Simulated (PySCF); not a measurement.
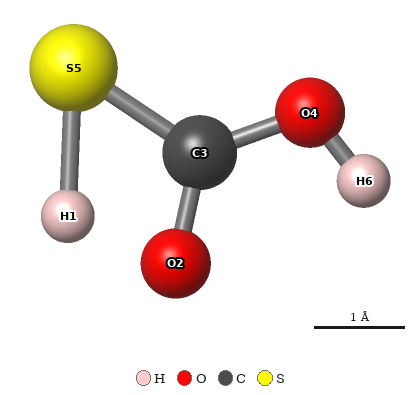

*The structure as given in the input (ball-and-stick view, seen on its broad side; atoms are numbered from 1 in the order of the input).*

Bond lengths as drawn: C–O 1.27 to 1.31 Å, C–S 1.69 Å, H–O 0.97 Å and H–S 1.65 Å.

# Run report: CH₂O₂S, frequency calculation

The run: frequency calculation of CH₂O₂S. Method and program: RKS PBE0-D4/def2-TZVP, density fitting (PySCF 2.14.0).

The geometry is a transition state. The reaction was set up to form H1–S5 and to break H1–O2 (atoms counted from 1 in the order of the input); sticks are drawn by distance alone. The geometry comes from this level: PBE0-D4/def2-TZVP.

### Input file
```python
import json, numpy as np
from pyscf import gto, scf, dft, mp, cc
EV, BOHR = 27.211386245988, 0.529177210903
mol = gto.M(atom="""
H 0.976938 -0.179375 -1.205803
O 0.160235 -0.968552 -0.540258
C -0.008838 0.133797 0.059089
O -0.833581 0.257610 1.066999
S 0.948597 1.360866 -0.611100
H -1.243351 -0.604246 1.231172
""", basis="def2-tzvp", charge=0, spin=0, max_memory=7225, verbose=0)
def mean_field(mol, dm=None):
    mf = dft.RKS(mol, xc="pbe0").density_fit()
    mf.conv_tol = 1e-9; mf.grids.level = 4
    mf.kernel(dm0=dm)
    if not mf.converged: mf = mf.newton().run(mf.mo_coeff, mf.mo_occ)
    assert mf.converged
    return mf
def d4(mol):
    from pyscf.dispersion.dftd4 import DFTD4Dispersion
    real = gto.M(atom=[(mol.atom_pure_symbol(i), mol.atom_coord(i)) for i in range(6)], unit='B', charge=mol.charge, spin=None, basis='def2-svp', verbose=0)
    r = DFTD4Dispersion(real, xc="pbe0", atm=True).get_dispersion(grad=True); return r["energy"], r["gradient"]
def energy_and_gradient(mol, dm=None):
    mf = mean_field(mol, dm); e, g = d4(mol)
    return mf, (mf.e_tot + e) * EV, (mf.nuc_grad_method().kernel()[:6] + g) * EV / BOHR
out = {}
from pyscf.hessian import thermo
mf = mean_field(mol); n = mol.natm; h = mf.Hessian().kernel(); x0 = mol.atom_coords()
for i in range(n):
    for a in range(3):
        g = []
        for s in (1, -1):
            x = x0.copy(); x[i, a] += s * 0.005; g.append(d4(mol.set_geom_(x, unit='B', inplace=False))[1])
        h[i, :, a, :] += (g[0] - g[1]) / 0.01
for i in range(n): h[i, i] -= h[i].sum(0)  # translational sum rule: the analytic Hessian lacks the grid's response
w = thermo.harmonic_analysis(mol, h, imaginary_freq=False)['freq_wavenumber']; r = w[w > 0] * 1.239842e-4; T = [298.15, 498.15, 698.15, 898.15]
print("Vibrations: " + " ".join(f"{a:.2f}" for a in w) + f" cm⁻¹, zero-point energy {r.sum() / 2:.6f} eV")
A = [r.sum() / 2 + 8.617333e-5 * t * np.log(1 - np.exp(-r / 8.617333e-5 / t)).sum() for t in T]
out.update(energy=(mf.e_tot + d4(mol)[0]) * EV, converged=True, hessian=(h.transpose(0, 2, 1, 3).reshape(3 * n, -1) * EV / BOHR**2).round(5).tolist(), temperatures=T, free_energy=A)
out['s2'] = mf.spin_square()[0]; out['nelec'] = mol.nelec
print(f"Total energy {out['energy']:.6f} eV, <S^2> {out['s2']:.4f}")
json.dump(out, open("out.json", "w"), default=float)
```

Launch command:
```bash
OMP_NUM_THREADS=4 python run.py
```

### Output
```
Vibrations: -1688.73 417.68 535.92 632.79 672.29 793.45 917.11 1187.84 1443.50 1593.57 1894.94 3777.46 cm⁻¹, zero-point energy 0.859616 eV
Total energy -15991.274089 eV, <S^2> 0.0000
```

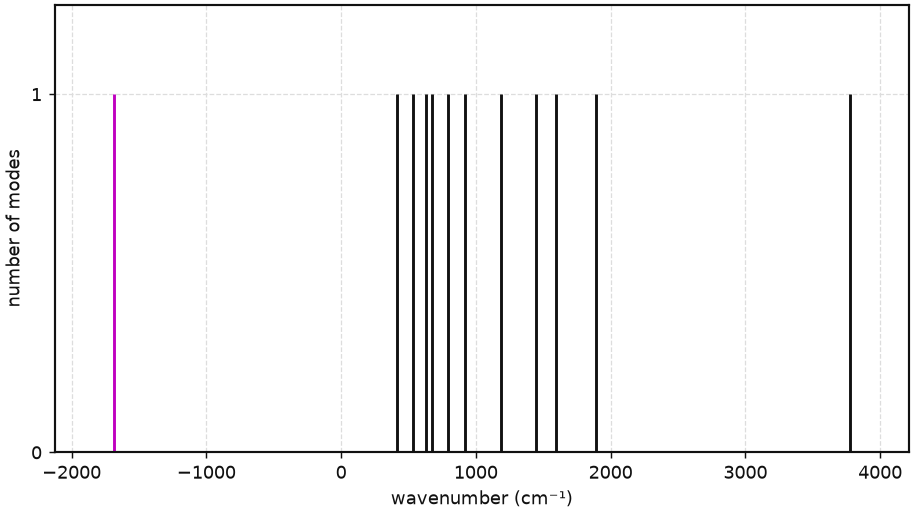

*Harmonic vibrational wavenumbers from the force constants; neighbouring modes closer than 25 cm⁻¹ are counted in one stick, and imaginary ones are drawn at negative wavenumbers.*

12 modes from 1689i to 3777 cm⁻¹, 1 imaginary beyond 8i (1689i cm⁻¹): a first-order saddle point, if the geometry is stationary.

### Results in brief

| quantity | value |
| --- | --- |
| outcome | converged |
| total energy | −15991.2741 eV |
| hardware | 4 threads of Intel Xeon @ 2.60GHz, 23 GiB of memory available, shared host |
| wall time | 68 s (CPU time 3.6 min) |
| peak memory | 1.9 GiB |
